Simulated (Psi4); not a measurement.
**CH7BGe (SMILES C[BH][GeH3]) at wB97X-V/def2-SVP**

What is the vertical ionisation energy of CH7BGe at wB97X-V/def2-SVP? 

The calculation is run with Psi4 1.11.

## 1. The system as given

CH7BGe: 10 atoms, total charge 0, spin state singlet. SMILES: `C[BH][GeH3]`. Geometry: relaxed at PBE0-D4/def2-TZVP.

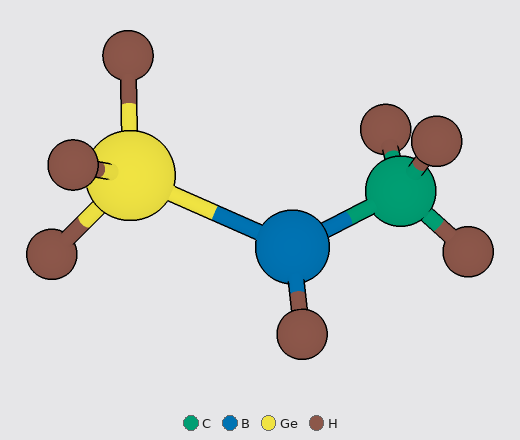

The structure, seen from a chosen angle (carbon teal, boron blue, germanium yellow, hydrogen brown).

## 2. A single-point energy at wB97X-V/def2-SVP

ch7bge.inp

```
memory 1600 MB

molecule {
  C     -1.211300     0.848000    -0.579700
  B     -0.013900    -0.123000    -0.719700
  Ge     1.111300    -0.784600     0.881600
  H     -1.972600     0.748500    -1.357000
  H     -0.747300     1.837300    -0.749600
  H     -1.677100     0.898700     0.405800
  H      0.326000    -0.481700    -1.813000
  H      0.918400    -2.307400     1.048300
  H      0.729200    -0.128900     2.224000
  H      2.620500    -0.558300     0.662100
  symmetry c1
  no_reorient
  no_com
}

set globals {
  basis def2-SVP
  reference rks
  puream true
  e_convergence 1e-09
  d_convergence 1e-08
  scf_type pk
  dft_radial_points 99
  dft_spherical_points 590
}

e_tot = energy('wb97x-v')
print_variables()
```

The run is started by

```sh
$ psi4 ch7bge.inp ch7bge.out -n 1
```

ch7bge.out:

```text
Psi4 1.11 release

   => Loading Basis Set <=

    Name: DEF2-SVP
    Role: ORBITAL
    Keyword: BASIS

         ---------------------------------------------------------
                                   SCF
                              RKS Reference
                        1 Threads,   1525 MiB Core
         ---------------------------------------------------------

  ==> Geometry <==

    Molecular point group: c1
    Full point group: C1

    Geometry (in Angstrom), charge = 0, multiplicity = 1:

       Center              X                  Y                   Z               Mass
    ------------   -----------------  -----------------  -----------------  -----------------
         C           -1.211300000000     0.848000000000    -0.579700000000    12.000000000000
         B           -0.013900000000    -0.123000000000    -0.719700000000    11.009305360000
         GE           1.111300000000    -0.784600000000     0.881600000000    73.921177761000
         H           -1.972600000000     0.748500000000    -1.357000000000     1.007825032230
         H           -0.747300000000     1.837300000000    -0.749600000000     1.007825032230
         H           -1.677100000000     0.898700000000     0.405800000000     1.007825032230
         H            0.326000000000    -0.481700000000    -1.813000000000     1.007825032230
         H            0.918400000000    -2.307400000000     1.048300000000     1.007825032230
         H            0.729200000000    -0.128900000000     2.224000000000     1.007825032230
         H            2.620500000000    -0.558300000000     0.662100000000     1.007825032230

  Running in c1 symmetry.

  Rotational constants: A =      0.90836  B =      0.06603  C =      0.06369 [cm^-1]
  Rotational constants: A =  27231.97010  B =   1979.44856  C =   1909.48582 [MHz]
  Nuclear repulsion =  160.491315919786956

  Charge       = 0
  Multiplicity = 1
  Electrons    = 50
  Nalpha       = 25
  Nbeta        = 25

  ==> Algorithm <==

  SCF Algorithm Type is PK.
  DIIS enabled.
  MOM disabled.
  Fractional occupation disabled.
  Guess Type is SAD.
  Energy threshold   = 1.00e-09
  Density threshold  = 1.00e-08
  Integral threshold = 1.00e-12

  ==> Primary Basis <==

  Basis Set: DEF2-SVP
    Blend: DEF2-SVP
    Number of shells: 45
    Number of basis functions: 95
    Number of Cartesian functions: 100
    Spherical Harmonics?: true
    Max angular momentum: 2

  ==> DFT Potential <==

   => LibXC <=

    Version 7.1.2

   => Composite Functional: WB97X-V <=

    wB97X-V Hyb-GGA Exchange-Correlation Functional

    Deriv               =              1
    GGA                 =           TRUE
    Meta                =          FALSE

    Exchange Hybrid     =           TRUE
    MP2 Hybrid          =          FALSE

   => Exchange-Correlation Functionals <=

    1.0000   wB97X-V range-separated functional

   => Exact (HF) Exchange <=

    0.8330            HF,LR [omega = 0.3000]
    0.1670               HF

   => LibXC Density Thresholds  <==

    XC_HYB_GGA_XC_WB97X_V:  1.00E-14

   => VV10 Non-Local Parameters <=

    VV10 B              =     6.0000E+00
    VV10 C              =     1.0000E-02

   => Molecular Quadrature <=

    Radial Scheme          =       TREUTLER
    Pruning Scheme         =           NONE
    Nuclear Scheme         =       TREUTLER

    Blocking Scheme        =         OCTREE
    BS radius alpha        =              1
    Pruning alpha          =              1
    Radial Points          =             99
    Spherical Points       =            590
    Total Points           =         552526
    Total Blocks           =           3929
    Max Points             =            256
    Max Functions          =             93
    Weights Tolerance      =       1.00E-15

  ==> Integral Setup <==

  Using in-core PK algorithm.
   Calculation information:
      Number of atoms:                  10
      Number of AO shells:              45
      Number of primitives:             89
      Number of atomic orbitals:       100
      Number of basis functions:        95

      Integral cutoff                 1.00e-12
      Number of threads:                 1

  Performing in-core PK
  Using 31197240 doubles for integral storage.
  We computed 483725 shell quartets total.
  Whereas there are 536130 unique shell quartets.

  Computing range-separated integrals for PK
  We computed 483725 wK shell quartets total.
  Whereas there are 536130 wK unique shell quartets.

  ==> DiskJK: Disk-Based J/K Matrices <==

    J tasked:                  Yes
    K tasked:                  Yes
    wK tasked:                 Yes
    Omega:               3.000E-01
    Memory [MiB]:              621
    Schwarz Cutoff:          1E-12

  Cached 33.3% of DFT collocation blocks in 0.367 [GiB].

  Minimum eigenvalue in the overlap matrix is 3.4780486946E-03.
  Reciprocal condition number of the overlap matrix is 6.1454324409E-04.
    Using symmetric orthogonalization.

  ==> Pre-Iterations <==

  SCF Guess: Superposition of Atomic Densities via on-the-fly atomic UHF (no occupation information).

   -------------------------
    Irrep   Nso     Nmo
   -------------------------
     A         95      95
   -------------------------
    Total      95      95
   -------------------------

  ==> Iterations <==

                        Total Energy        Delta E     RMS |[F,P]|

   @RKS iter SAD: -2139.73916334865316   -2.13974e+03   0.00000e+00
   @RKS iter   1: -2142.15308193501460   -2.41392e+00   2.52263e-02 DIIS/ADIIS
   @RKS iter   2: -2141.31693674042299    8.36145e-01   3.97683e-02 DIIS/ADIIS
   @RKS iter   3: -2143.61126157036779   -2.29432e+00   1.54946e-03 DIIS/ADIIS
   @RKS iter   4: -2143.61938347566320   -8.12191e-03   6.24655e-04 DIIS/ADIIS
   @RKS iter   5: -2143.62131292509684   -1.92945e-03   9.20646e-05 DIIS
   @RKS iter   6: -2143.62140165214760   -8.87271e-05   1.84214e-05 DIIS
   @RKS iter   7: -2143.62140656312386   -4.91098e-06   5.40402e-06 DIIS
   @RKS iter   8: -2143.62140696327424   -4.00150e-07   1.27365e-06 DIIS
   @RKS iter   9: -2143.62140698413396   -2.08597e-08   2.50782e-07 DIIS
   @RKS iter  10: -2143.62140698515259   -1.01863e-09   7.42409e-08 DIIS
   @RKS iter  11: -2143.62140698526082   -1.08230e-10   2.12791e-08 DIIS
   @RKS iter  12: -2143.62140698527082   -1.00044e-11   8.23893e-09 DIIS
  Energy and wave function converged.

  ==> Post-Iterations <==

   Electrons on quadrature grid:
      Ntotal   =   49.9999986818 ; deviation = -1.318e-06

    Orbital Energies [Eh]
    ---------------------

    Doubly Occupied:

       1A   -398.506006     2A    -49.780791     3A    -44.305987
       4A    -44.305824     5A    -44.305402     6A    -10.271380
       7A     -6.875643     8A     -6.301529     9A     -4.476340
      10A     -4.475986    11A     -4.474346    12A     -1.304082
      13A     -1.303841    14A     -1.301522    15A     -1.300701
      16A     -1.300641    17A     -0.836347    18A     -0.678068
      19A     -0.576558    20A     -0.525396    21A     -0.514231
      22A     -0.455186    23A     -0.430358    24A     -0.419027
      25A     -0.373138

    Virtual:

      26A      0.019623    27A      0.129715    28A      0.155292
      29A      0.160762    30A      0.173651    31A      0.183991
      32A      0.205537    33A      0.227449    34A      0.271257
      35A      0.305983    36A      0.318395    37A      0.378996
      38A      0.393908    39A      0.402055    40A      0.415250
      41A      0.456568    42A      0.460068    43A      0.492824
      44A      0.523896    45A      0.587873    46A      0.596357
      47A      0.596544    48A      0.649501    49A      0.677419
      50A      0.713950    51A      0.735937    52A      0.771094
      53A      0.784866    54A      0.800120    55A      0.812818
      56A      0.927970    57A      0.968878    58A      0.978447
      59A      1.048439    60A      1.076564    61A      1.201166
      62A      1.311380    63A      1.447565    64A      1.488056
      65A      1.496598    66A      1.541718    67A      1.585627
      68A      1.633789    69A      1.643208    70A      1.693644
      71A      1.773836    72A      1.865812    73A      1.871669
      74A      1.873579    75A      1.901402    76A      1.913386
      77A      1.958629    78A      2.026217    79A      2.032774
      80A      2.051747    81A      2.085789    82A      2.114407
      83A      2.234648    84A      2.452534    85A      2.541041
      86A      2.571070    87A      2.624028    88A      2.658463
      89A      2.690081    90A      2.810199    91A      2.824212
      92A      2.839953    93A      2.849833    94A      3.065403
      95A      3.093392

    Final Occupation by Irrep:
              A
    DOCC [    25 ]
    NA   [    25 ]
    NB   [    25 ]

  @RKS Final Energy: -2143.62140698527082

   => Energetics <=

    Nuclear Repulsion Energy =            160.4913159197869561
    One-Electron Energy =               -3302.3328240903406368
    Two-Electron Energy =                1067.5989984500142782
    DFT Exchange-Correlation Energy =     -69.5833861306746542
    Empirical Dispersion Energy =           0.0000000000000000
    VV10 Nonlocal Energy =                  0.2044888659433141
    Total Energy =                      -2143.6214069852708235

Computation Completed

Properties will be evaluated at   0.000000,   0.000000,   0.000000 [a0]

Properties computed using the SCF density matrix

 Multipole Moments:

 ------------------------------------------------------------------------------------
     Multipole            Electronic (a.u.)      Nuclear  (a.u.)        Total (a.u.)
 ------------------------------------------------------------------------------------

 L = 1.  Multiply by 2.5417464519 to convert [e a0] to [Debye]
 Dipole X            :        -54.0635374           53.7086621           -0.3548753
 Dipole Y            :         39.3097964          -38.9774911            0.3323053
 Dipole Z            :        -40.9860401           40.7332356           -0.2528045
 Magnitude           :                                                    0.5479721

 ------------------------------------------------------------------------------------

	total time  =        150 seconds =       2.50 minutes

  Variable Map:
  ----------------------------------------------------------------------------
  "CURRENT ENERGY"              =>   -2143.621406985271
  "CURRENT REFERENCE ENERGY"    =>   -2143.621406985271
  "DD SOLVATION ENERGY"         =>       0.000000000000
  "DFT FUNCTIONAL TOTAL ENERGY" =>   -2143.621406985271
  "DFT TOTAL ENERGY"            =>   -2143.621406985271
  "DFT VV10 ENERGY"             =>       0.204488865943
  "DFT XC ENERGY"               =>     -69.583386130675
  "GRID ELECTRONS ALPHA"        =>      24.999999340916
  "GRID ELECTRONS BETA"         =>      24.999999340916
  "GRID ELECTRONS TOTAL"        =>      49.999998681831
  "NUCLEAR REPULSION ENERGY"    =>     160.491315919787
  "ONE-ELECTRON ENERGY"         =>   -3302.332824090341
  "PCM POLARIZATION ENERGY"     =>       0.000000000000
  "PE ENERGY"                   =>       0.000000000000
  "SCF ITERATION ENERGY"        =>   -2143.621406985271
  "SCF ITERATIONS"              =>      12.000000000000
  "SCF TOTAL ENERGY"            =>   -2143.621406985271
  "TWO-ELECTRON ENERGY"         =>    1067.598998450014
  "XC GRID RADIAL POINTS"       =>      99.000000000000
  "XC GRID SPHERICAL POINTS"    =>     590.000000000000
  "XC GRID TOTAL POINTS"        =>  552526.000000000000

  Array Variable Map:
  ----------------------------------------------------------------------------
  "CURRENT DIPOLE"              =>      -0.354875274732 ... -0.252804524358 1 by 3
  "SCF DIPOLE"                  =>      -0.354875274732 ... -0.252804524358 1 by 3
  "SCF TOTAL ENERGIES"          =>   -2139.739163348653 ... -2143.621406985271 1 by 13

    Psi4 run time: 0:02:30.03
```

It took 2.5 min on 1 thread of Intel Xeon 6975P-C (Granite Rapids), shared host; peak memory 0.87 GiB.

[end of part 1 of 2]
